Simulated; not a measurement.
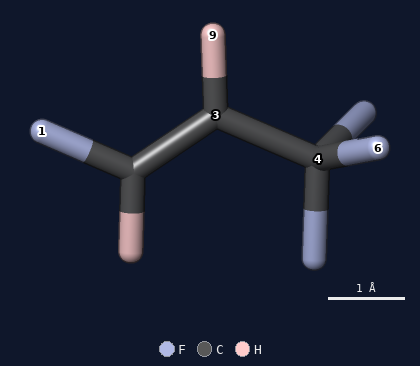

The input geometry (stick view, seen at a tilt; atoms are numbered from 1 in the order of the input).

# Energy and gradient calculation of C3H2F4

- system: C3H2F4
- method: B3LYP/6-31G*, RKS

The geometry comes from this level: PBE0-D4/def2-TZVP. Figures and captions count atoms from 1; the log counts them from 0 in places.

Input
```yaml
crystal:
  periodic: [false, false, false]
  atoms:
    - {symbol: F, position_ang: [0.590290, -2.058840, 1.419150]}
    - {symbol: C, position_ang: [0.552520, -1.156780, 0.448730]}
    - {symbol: C, position_ang: [-0.245360, -0.108770, 0.511630]}
    - {symbol: C, position_ang: [-0.289000, 0.902920, -0.574830]}
    - {symbol: F, position_ang: [-1.519290, 1.000270, -1.099280]}
    - {symbol: F, position_ang: [0.030820, 2.122030, -0.117010]}
    - {symbol: F, position_ang: [0.551000, 0.620850, -1.578300]}
    - {symbol: H, position_ang: [1.230340, -1.380110, -0.366320]}
    - {symbol: H, position_ang: [-0.901340, 0.058430, 1.356220]}
basis:
  gaussian: {orbitals: "6-31G*"}
hamiltonian: {xc: {name: B3LYP}}
accuracy: high
output: {forces: true, orbitals: {seedname: orbitals}}
total_charge: 0
```

Launched with:
```bash
dft run input.yaml --threads 1 --pin off --max-ram 3480MiB --events-out events.jsonl --progress --plain --runs-dir runs
```

The program's output
```
Functional definition: B3LYP
  name "B3LYP"
  parameter a0 = 0.2
  parameter ax = 0.72
  parameter ac = 0.81
  exchange = (1 - a0 - ax)*slater_x + ax*b88_x + a0*exact_x
  correlation = (1 - ac)*vwn_rpa_c + ac*lyp_c
2427 factors; integrals over basis functions are off by at most 7.6e-9 eV
mean field evaluation 1: about -14005.6872 eV, gradient 4.9e1 eV
mean field evaluation 2: about -14004.0268 eV, gradient 5.9e1 eV
mean field evaluation 4: about -14009.8132 eV, gradient 1.7e0 eV
mean field evaluation 8: about -14009.9314 eV, gradient 1.9e-1 eV
mean field evaluation 16: about -14009.9315 eV, gradient 1.0e-4 eV
mean field -14009.93150120 eV, -514.8554863965 hartree, gradient 2.3e-8 eV, S^2 0.000000; 0 other end points of the search recorded, 0 dependent functions left out
the calculation of the forces begins
reference -14009.93152832 eV, -514.8554873930 hartree; 28, 28 occupied and 81, 81 virtual orbitals, 2427 factors
Total energy: -14009.93152832 eV, -514.8554873930 hartree
Atom 0 at     0.590290    -2.058840     1.419150 Å, force     0.055789    -0.433091     0.406450 eV/Å
Atom 1 at     0.552520    -1.156780     0.448730 Å, force     0.246658    -0.069227    -0.310263 eV/Å
Atom 2 at    -0.245360    -0.108770     0.511630 Å, force    -0.247945     0.299318     0.049578 eV/Å
Atom 3 at    -0.289000     0.902920    -0.574830 Å, force    -0.068462    -0.137280     0.264380 eV/Å
Atom 4 at    -1.519290     1.000270    -1.099280 Å, force    -0.565223     0.016545    -0.210588 eV/Å
Atom 5 at     0.030820     2.122030    -0.117010 Å, force     0.148210     0.532893     0.241628 eV/Å
Atom 6 at     0.551000     0.620850    -1.578300 Å, force     0.433704    -0.202853    -0.452859 eV/Å
Atom 7 at     1.230340    -1.380110    -0.366320 Å, force     0.040796    -0.015491    -0.046636 eV/Å
Atom 8 at    -0.901340     0.058430     1.356220 Å, force    -0.043528     0.009186     0.058309 eV/Å
Dipole moment:     0.072131    -0.191937     0.105332 e Å
```

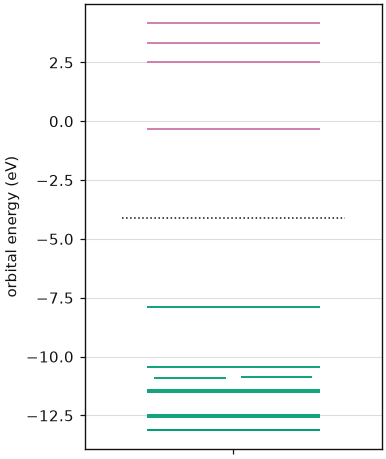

Orbital energies near the frontier; the dotted line parts filled from empty levels, and levels within 0.02 eV of each other stand side by side. Highest filled −7.88 eV, lowest empty −0.34 eV, 7.54 eV apart.

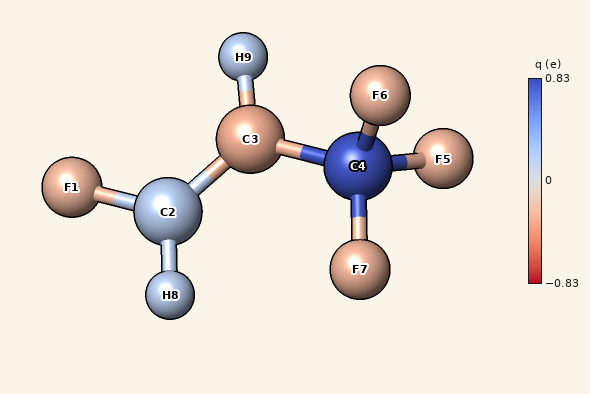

Mulliken charges, as the colour of each atom (ball-and-stick view, seen at a tilt; atoms are numbered from 1 in the order of the input). By element: F −0.26 to −0.25, C −0.30 to +0.79 and H +0.17 to +0.18 e.

Key numbers

- outcome: converged
- total energy: −514.855487 hartree
- basis functions: 109
- largest force: 0.659 eV/Å
- SCF solution under orbital rotations: stable
- HOMO: −7.88 eV
- LUMO: −0.34 eV
- dipole moment: 1.11 D
- hardware: 1 thread of Arm Neoverse V1, 112 GiB of memory available, shared host
- wall time: 18 s
- peak memory: 0.42 GiB
